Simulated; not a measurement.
# Electronic density of states of ionic liquid triethylsulfonium BF₄- at 350 K

Ionic liquid triethylsulfonium BF₄- at 350 K. The cell, 81 atoms, is a snapshot of molecular dynamics with a classical force field. A PBE calculation by the program (a plane-wave cutoff of 420 eV and the Γ point alone). The curves show what each element contributes.

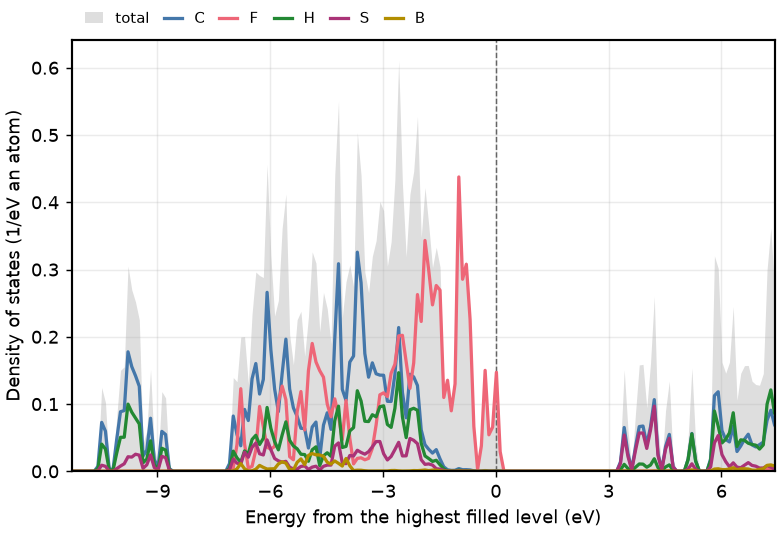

Filled and empty levels are 3.4 eV apart. Only the Γ point was run; other k-points may narrow this a little. The uppermost 1.5 eV of filled states are almost all F p. Above the gap the curves fall short of the total, since atomic orbitals describe the empty states only in part. PBE as a rule gives too small a gap. Another cell of the same composition would give somewhat different levels, above all at the edges of the gap, where single levels can stand apart from the rest.

Run time: 6.4 s on 4 threads of Arm Neoverse V2, shared host (SCF and DOS, PBE+D4, BH15C6SF4, 81 atoms, k-mesh 1×1×1, cutoff 420 eV).
